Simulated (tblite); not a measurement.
## Molecular dynamics, with input and output: C$_{4}$H$_{9}$Ga (part 1 of 2)

C$_{4}$H$_{9}$Ga, computed with GFN2-xTB, R-SCC (tblite 0.8.0).

The geometry comes from this level: GFN2-xTB.

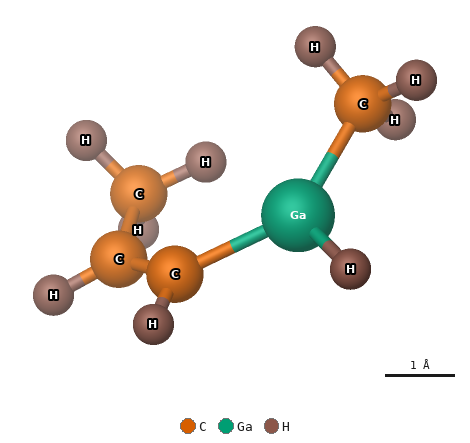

**Figure 1.** The starting structure (ball-and-stick view, seen at a tilt). Sticks mark near contacts. Bond lengths as drawn: C–C 1.33 to 1.49 Å, C–Ga 2.02 to 2.04 Å, C–H 1.09 Å and Ga–H 1.60 Å.

Key numbers

- outcome: finished
- mean temperature over the second half: 143 K
- trajectory: 21 frames kept, 60 fs
- potential energy (last step): −14.261597 hartree
- largest force (last step): 2.046 eV/Å
- dipole moment (last step): 2.41 D
- hardware: 1 thread of Intel Xeon @ 2.70GHz, 189 GiB of memory available, shared host
- wall time: 1.4 s
- peak memory: 0.11 GiB

Notes

Settings chosen away from the usual ones: time_step. So short a trajectory is not equilibrated.

The input (calc.py)
```python
"""GFN2-xTB molecular dynamics with ASE"""
import json
import numpy as np
from ase import Atoms
from ase.units import Bohr
from tblite.ase import TBLite
from ase.units import Debye
from ase import units
from ase.md.velocitydistribution import MaxwellBoltzmannDistribution, Stationary, ZeroRotation
from ase.md.verlet import VelocityVerlet

system = Atoms(["C", "C", "C", "Ga", "C", "H", "H", "H", "H", "H", "H", "H", "H", "H"], positions=Bohr * np.array([
    [-1.785375, 3.003587, 0.626822],
    [0.053498, 2.360570, 2.666782],
    [1.442636, 0.265469, 2.691537],
    [1.481394, -2.529852, 0.094751],
    [0.119846, -2.804240, -3.497486],
    [-1.827327, 1.495926, -0.781515],
    [-3.672059, 3.247646, 1.418731],
    [-1.260750, 4.775886, -0.282495],
    [0.181886, 3.749122, 4.178241],
    [2.711436, -0.019748, 4.296500],
    [2.970139, -4.926062, 1.178358],
    [-1.905090, -3.223854, -3.522449],
    [1.083342, -4.335674, -4.497680],
    [0.406442, -1.058757, -4.570095],
]))
start = system.get_positions()

system.calc = TBLite(method="GFN2-xTB", verbosity=0)
MaxwellBoltzmannDistribution(system, temperature_K=300, rng=np.random.default_rng(574))
Stationary(system)
ZeroRotation(system)
dyn = VelocityVerlet(system, timestep=1.0 * units.fs, trajectory="md.traj", logfile="-", loginterval=3)
dyn.run(60)
print(f"E: {system.get_potential_energy():.6f} eV")
print(f"Dipole: {np.linalg.norm(system.get_dipole_moment()) / Debye:.4f} D")
for a, q in zip(system, system.get_charges()):
    print(f"{a.symbol}{a.index + 1} {q:+.4f}")
print("Final positions (angstrom):")
for a in system:
    print(f"{a.symbol:<2} {a.x:12.6f} {a.y:12.6f} {a.z:12.6f}")
json.dump(dict(energy=system.get_potential_energy(), forces=system.get_forces().tolist(), dipole=system.get_dipole_moment().tolist(), charges=system.get_charges().tolist(),
               symbols=system.get_chemical_symbols(), start=start.tolist(), final=system.positions.tolist()), open("results.json", "w"))
```

Run as:
```bash
python calc.py
```

What the program printed
```
Time[ps]      Etot[eV]     Epot[eV]     Ekin[eV]    T[K]
0.0000        -387.8294    -388.3521       0.5227   288.8
0.0030        -387.8131    -388.0914       0.2783   153.8
0.0060        -387.8251    -388.1899       0.3649   201.6
0.0090        -387.8124    -387.9995       0.1871   103.4
0.0120        -387.8255    -388.1688       0.3434   189.7
0.0150        -387.8169    -388.0147       0.1978   109.3
0.0180        -387.8236    -388.0822       0.2586   142.9
0.0210        -387.8194    -388.0487       0.2293   126.7
0.0240        -387.8184    -388.0813       0.2629   145.3
0.0270        -387.8214    -388.1120       0.2905   160.5
0.0300        -387.8181    -388.0362       0.2180   120.5
0.0330        -387.8265    -388.1466       0.3201   176.9
0.0360        -387.8151    -387.9904       0.1753    96.9
0.0390        -387.8237    -388.0888       0.2651   146.5
0.0420        -387.8126    -387.9520       0.1394    77.0
0.0450        -387.8269    -388.1606       0.3337   184.4
0.0480        -387.8162    -388.0355       0.2192   121.2
0.0510        -387.8246    -388.1651       0.3406   188.2
0.0540        -387.8156    -388.0694       0.2538   140.2
0.0570        -387.8210    -388.1445       0.3235   178.8
0.0600        -387.8190    -388.0778       0.2588   143.0
E: -388.077821 eV
Dipole: 2.4107 D
C1 -0.0976
C2 -0.0043
C3 -0.1021
Ga4 +0.0531
C5 -0.1630
H6 +0.0581
H7 +0.0523
H8 +0.0545
H9 +0.0234
H10 +0.0574
H11 -0.0989
H12 +0.0505
H13 +0.0574
H14 +0.0593
Final positions (angstrom):
C     -0.890241     1.673344     0.305158
C      0.001024     1.193963     1.379139
C      0.571825    -0.003772     1.491828
Ga     0.833108    -1.313125     0.041874
C     -0.051945    -1.541933    -1.799622
H     -1.105204     0.810652    -0.452131
H     -1.838466     1.993965     0.755141
H     -0.488047     2.544112    -0.197797
H      0.179502     1.986843     2.135991
H      1.278670    -0.113379     2.349491
H      1.930248    -2.364864     0.465225
H     -1.163576    -1.512853    -1.805499
H      0.152252    -2.465220    -2.370541
H      0.290814    -0.739718    -2.390716
```

Trajectory as extended XYZ (Å, eV, eV/Å), 21 frames, from step=0 to step=60
```
14
Properties=species:S:1:pos:R:3:forces:R:3 step=0 time_fs=0.0 energy=-388.35214 temperature=288.8
C    -0.9448    1.5894    0.3317   -0.0049  -0.0052   0.0113
C     0.0283    1.2492    1.4112   -0.0076   0.0047  -0.0138
C     0.7634    0.1405    1.4243   -0.0068  -0.0026  -0.0013
Ga    0.7839   -1.3387    0.0501    0.0051  -0.0050   0.0014
C     0.0634   -1.4839   -1.8508   -0.0005   0.0079  -0.0007
H    -0.9670    0.7916   -0.4136   -0.0020  -0.0055  -0.0037
H    -1.9432    1.7186    0.7508    0.0011  -0.0016  -0.0028
H    -0.6672    2.5273   -0.1495    0.0059   0.0068  -0.0039
H     0.0963    1.9840    2.2110    0.0019   0.0076   0.0112
H     1.4348   -0.0104    2.2736    0.0107  -0.0022   0.0092
H     1.5717   -2.6068    0.6236   -0.0018   0.0037  -0.0037
H    -1.0081   -1.7060   -1.8640   -0.0023   0.0013  -0.0012
H     0.5733   -2.2943   -2.3801    0.0008  -0.0055  -0.0029
H     0.2151   -0.5603   -2.4184    0.0004  -0.0044   0.0010
14
Properties=species:S:1:pos:R:3:forces:R:3 step=3 time_fs=3.0 energy=-388.09143 temperature=153.8
C    -0.9558    1.6014    0.3323    0.5872  -3.0244  -0.4725
C     0.0355    1.2577    1.4147   -0.3884   0.4415   0.2040
C     0.7526    0.1404    1.4423    0.3477  -0.1334   0.3498
Ga    0.7842   -1.3414    0.0456    0.1207  -0.0728   0.3193
C     0.0609   -1.4953   -1.8343   -0.4934  -0.8594  -0.0513
H    -0.9329    0.7440   -0.4783   -0.2516   1.3731   1.4518
H    -1.9425    1.7405    0.7290   -0.4392  -0.1026   0.1296
H    -0.6403    2.4731   -0.1278    0.4676   1.7507  -0.9594
H     0.1009    2.0440    2.1974    0.0484  -0.5516  -0.3572
H     1.4504   -0.0199    2.2978   -0.3765   0.1267  -0.4675
H     1.6750   -2.5793    0.5850   -0.0926   0.1297  -0.0394
H    -1.0332   -1.6343   -1.9219    0.3429  -0.3599   0.1891
H     0.5905   -2.2513   -2.4346   -0.2698  -0.1656   0.3009
H     0.2237   -0.5949   -2.3581    0.3972   1.4481  -0.5973
14
Properties=species:S:1:pos:R:3:forces:R:3 step=6 time_fs=6.0 energy=-388.18995 temperature=201.6
C    -0.9623    1.5957    0.3292    1.2571   0.3912  -0.4442
C     0.0400    1.2689    1.4193   -0.6067  -0.0120  -0.3507
C     0.7439    0.1394    1.4622   -0.1396   0.0040  -0.2933
Ga    0.7846   -1.3442    0.0415    0.2368  -0.0437   0.5507
C     0.0554   -1.5109   -1.8192   -0.1094   1.1121  -1.2332
H    -0.9191    0.7995   -0.4333   -0.3083   0.1607   0.3175
H    -1.9706    1.7546    0.7153    0.2524  -0.0500  -0.0945
H    -0.5874    2.5329   -0.1681   -0.6060  -0.6401   0.4147
H     0.1101    2.0631    2.1592    0.1354  -0.1606   0.1657
H     1.4390   -0.0198    2.2885    0.0124   0.0596   0.0303
H     1.7705   -2.5411    0.5433   -0.1573   0.1791  -0.0456
H    -1.0322   -1.5917   -1.9645    0.1946  -0.4329   0.2468
H     0.5865   -2.2220   -2.4652   -0.2366  -0.2604   0.3246
H     0.2607   -0.5319   -2.3353    0.0752  -0.3071   0.4113
14
Properties=species:S:1:pos:R:3:forces:R:3 step=9 time_fs=9.0 energy=-387.99947 temperature=103.4
C    -0.9603    1.5927    0.3246    1.0511   3.0249   1.3868
C     0.0402    1.2799    1.4213   -0.5124  -0.6361  -0.6953
C     0.7340    0.1386    1.4799   -0.6373   0.1874  -0.9087
Ga    0.7853   -1.3470    0.0380    0.2879   0.0356   0.7217
C     0.0492   -1.5193   -1.8121    0.3725   1.9036  -1.2177
H    -0.9299    0.8538   -0.3755   -0.1442  -2.1257  -1.8723
H    -1.9808    1.7645    0.6958    0.4725  -0.0005  -0.0251
H    -0.5791    2.5541   -0.1819   -0.7624  -1.0845   0.6728
H     0.1306    2.0695    2.1350    0.1549   0.2993   0.5848
H     1.4289   -0.0147    2.2820    0.3732  -0.0166   0.4825
H     1.8529   -2.4881    0.4979   -0.1612   0.1466  -0.0176
H    -1.0173   -1.5849   -1.9866   -0.3196  -0.2863   0.1984
H     0.5639   -2.2153   -2.4694    0.0399  -0.3576   0.1304
H     0.3049   -0.4862   -2.2844   -0.2149  -1.0901   0.5593
14
Properties=species:S:1:pos:R:3:forces:R:3 step=12 time_fs=12.0 energy=-388.16885 temperature=189.7
C    -0.9509    1.6065    0.3270    0.4915  -1.4530  -0.2574
C     0.0370    1.2869    1.4191   -0.0924  -0.2994   0.0156
C     0.7203    0.1389    1.4919   -0.1108   0.0840  -0.3976
Ga    0.7863   -1.3498    0.0354    0.2426   0.1114   0.8765
C     0.0452   -1.5151   -1.8135   -0.0089   0.4278  -0.4963
H    -0.9544    0.7733   -0.4332   -0.0571   0.6370   0.6995
H    -1.9572    1.7732    0.6761   -0.2364  -0.0870   0.3242
H    -0.6285    2.4977   -0.1479    0.2588   0.8922  -0.5794
H     0.1628    2.0931    2.1525   -0.0425  -0.2900  -0.0951
H     1.4433   -0.0096    2.3083   -0.2199   0.0937  -0.1619
H     1.9217   -2.4228    0.4511   -0.1051   0.0691   0.0313
H    -1.0249   -1.6023   -1.9911   -0.1651  -0.0547   0.1999
H     0.5433   -2.2375   -2.4608    0.1152  -0.1755   0.1313
H     0.3332   -0.5222   -2.1917   -0.0701   0.0444  -0.2906
14
Properties=species:S:1:pos:R:3:forces:R:3 step=15 time_fs=15.0 energy=-388.01471 temperature=109.3
C    -0.9380    1.6121    0.3286   -0.2503  -2.1670  -0.7596
C     0.0330    1.2916    1.4167    0.2805  -0.1036   0.3539
C     0.7055    0.1398    1.5007    0.1934  -0.1001  -0.2352
Ga    0.7877   -1.3524    0.0340    0.1507   0.2275   0.9498
C     0.0408   -1.5083   -1.8184   -0.6389  -1.3781   0.1318
H    -0.9828    0.7293   -0.4489    0.1591   1.4524   1.3070
H    -1.9482    1.7747    0.6820   -0.1916  -0.1396   0.3356
H    -0.6611    2.5066   -0.1572    0.4688   0.9245  -0.7088
H     0.1915    2.0955    2.1651   -0.2073  -0.4351  -0.3973
H     1.4418    0.0028    2.3241   -0.4604   0.0882  -0.3967
H     1.9817   -2.3516    0.4070   -0.0137  -0.0303   0.0798
H    -1.0445   -1.6241   -1.9786    0.2988   0.2073   0.1635
H     0.5314   -2.2734   -2.4404    0.0328   0.1926   0.2041
H     0.3575   -0.5505   -2.1242    0.1781   1.2613  -1.0278
14
Properties=species:S:1:pos:R:3:forces:R:3 step=18 time_fs=18.0 energy=-388.08217 temperature=142.9
C    -0.9268    1.6046    0.3253   -0.5769   1.7910  -0.0823
C     0.0309    1.2953    1.4164    0.3309  -0.4541  -0.1721
C     0.6918    0.1400    1.5073   -0.1865  -0.2636  -0.8640
Ga    0.7892   -1.3547    0.0336    0.1192   0.4049   0.8945
C     0.0329   -1.5091   -1.8229    0.2036   0.3140   0.1139
H    -0.9985    0.7936   -0.3670    0.1864  -0.5168  -0.5588
H    -1.9513    1.7657    0.7145    0.4588   0.0294   0.0375
H    -0.6587    2.5797   -0.2170   -0.1917  -1.3152   0.6706
H     0.2042    2.0665    2.1497   -0.1342   0.2907   0.1845
H     1.4063    0.0214    2.3120    0.1042  -0.0964   0.2501
H     2.0403   -2.2829    0.3696    0.0332  -0.1038   0.0974
H    -1.0437   -1.6291   -1.9532    0.0326   0.3157  -0.0190
H     0.5236   -2.2952   -2.4046    0.1111   0.2134  -0.0284
H     0.3888   -0.4966   -2.1353   -0.4906  -0.6092  -0.5240
14
Properties=species:S:1:pos:R:3:forces:R:3 step=21 time_fs=21.0 energy=-388.04869 temperature=126.7
C    -0.9194    1.6087    0.3220   -0.5725   2.2843   0.8957
C     0.0311    1.2959    1.4150    0.3327  -0.3456  -0.3301
C     0.6770    0.1382    1.5080   -0.1244  -0.4686  -0.8900
Ga    0.7909   -1.3565    0.0344    0.1784   0.5500   0.8052
C     0.0261   -1.5082   -1.8264    0.6993   1.1685   0.1959
H    -1.0002    0.8121   -0.3325    0.0640  -1.5833  -1.4474
H    -1.9218    1.7591    0.7521    0.1720   0.1634  -0.0351
H    -0.6676    2.5578   -0.2292   -0.0686  -0.8614   0.5474
H     0.2051    2.0589    2.1472   -0.0886   0.4605   0.3289
H     1.3771    0.0323    2.3182    0.2714  -0.2084   0.4096
H     2.1010   -2.2226    0.3403   -0.0247  -0.1073   0.0781
H    -1.0413   -1.6087   -1.9289   -0.3582   0.1564  -0.1440
H     0.5251   -2.3006   -2.3714    0.1272  -0.0323  -0.2647
H     0.3825   -0.4838   -2.1932   -0.6079  -1.1761  -0.1496
14
Properties=species:S:1:pos:R:3:forces:R:3 step=24 time_fs=24.0 energy=-388.08132 temperature=145.3
C    -0.9164    1.6255    0.3240   -0.7835  -2.8418   0.0445
C     0.0338    1.2944    1.4117    0.3903   0.3980   0.1994
C     0.6617    0.1331    1.5029    0.6077  -0.6232   0.0551
Ga    0.7928   -1.3577    0.0362    0.2804   0.6418   0.6886
C     0.0237   -1.5001   -1.8285   -0.0418  -0.1325   0.3107
H    -0.9946    0.7252   -0.3970    0.1275   1.2085   0.9361
H    -1.8807    1.7649    0.7874   -0.5302   0.0978  -0.0221
H    -0.6776    2.4788   -0.2060    0.6286   1.6748  -1.0014
H     0.1973    2.0839    2.1668   -0.1672  -0.2902  -0.3333
H     1.3656    0.0264    2.3527   -0.2923  -0.1682  -0.3324
H     2.1591   -2.1713    0.3176   -0.1554  -0.0713   0.0421
H    -1.0631   -1.5757   -1.9157    0.0942  -0.1470  -0.0690
H     0.5349   -2.3068   -2.3581   -0.1993  -0.0477  -0.1081
H     0.3291   -0.5586   -2.2681    0.0411   0.3009  -0.4105
14
Properties=species:S:1:pos:R:3:forces:R:3 step=27 time_fs=27.0 energy=-388.11198 temperature=160.5
C    -0.9185    1.6262    0.3260   -0.2979  -1.3699  -0.8027
C     0.0392    1.2954    1.4094    0.2084   0.3567   0.0773
C     0.6503    0.1237    1.4978    0.5779  -0.4683   0.2659
Ga    0.7951   -1.3581    0.0389    0.3640   0.7436   0.4643
C     0.0212   -1.4926   -1.8285   -0.3670  -0.6011   0.0604
H    -0.9795    0.7231   -0.3971   -0.0368   1.2892   1.0040
H    -1.8774    1.7799    0.8178   -0.2203   0.0968  -0.3664
H    -0.6448    2.5072   -0.2455    0.0232   0.0906   0.0853
H     0.1766    2.0891    2.1632   -0.0331  -0.3468  -0.2655
H     1.3336    0.0056    2.3639   -0.2465  -0.1653  -0.3676
H     2.2040   -2.1264    0.2987   -0.2553  -0.0666   0.0188
H    -1.0786   -1.5549   -1.9080    0.3408  -0.3651   0.0703
H     0.5285   -2.3172   -2.3538   -0.4061  -0.0479   0.1130
H     0.2769   -0.6128   -2.3777    0.3487   0.8540  -0.3571
```
